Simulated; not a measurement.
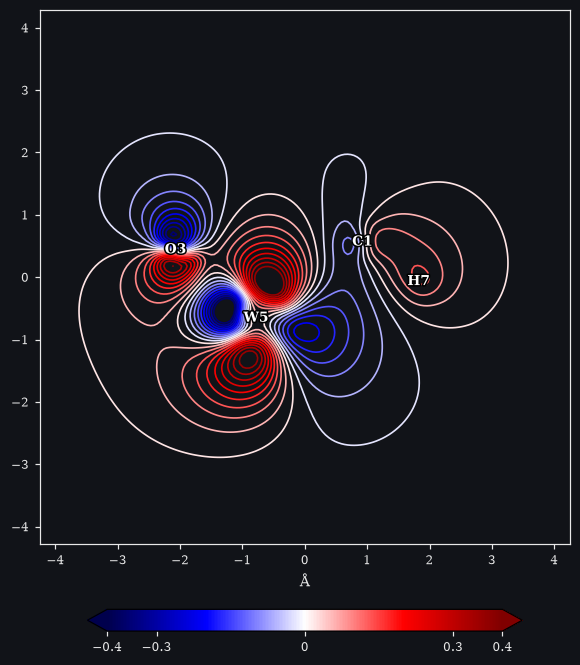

CH3ClO2W. The LUMO on the plane of atoms C1, W5 and O3 (values in Å⁻³ᐟ²; the overall sign is arbitrary).

Geometry: PBE0-D4/def2-SVP; core potentials replace the inner electrons of W.

Computed with isolated molecule in a Gaussian basis; Kohn-Sham density functional theory, functional PBE0.

```xyz
8

C    -0.9971   -0.1922    0.4640
Cl    2.5921   -0.6439    0.7332
O     0.8656    1.8939   -0.6230
O     0.6730   -0.4650   -2.0138
W     0.8387    0.2047   -0.4634
H    -1.0044    0.2669    1.4672
H    -1.1311   -1.2836    0.5530
H    -1.8368    0.2191   -0.1172
```

Describe this orbital and give its energy.

Answer. By Hirshfeld shares it lies mainly on W5 (about 60 %), Cl2 (about 15 %), O3 (about 5 %), O4 (about 5 %) and C1 (about 5 %). Its energy is −2.91 eV.

Time and hardware: the run behind this (8 atoms in its input) took 6 s on 2 threads of Intel Xeon 6975P-C (Granite Rapids). The host was shared, and the program was a development build.
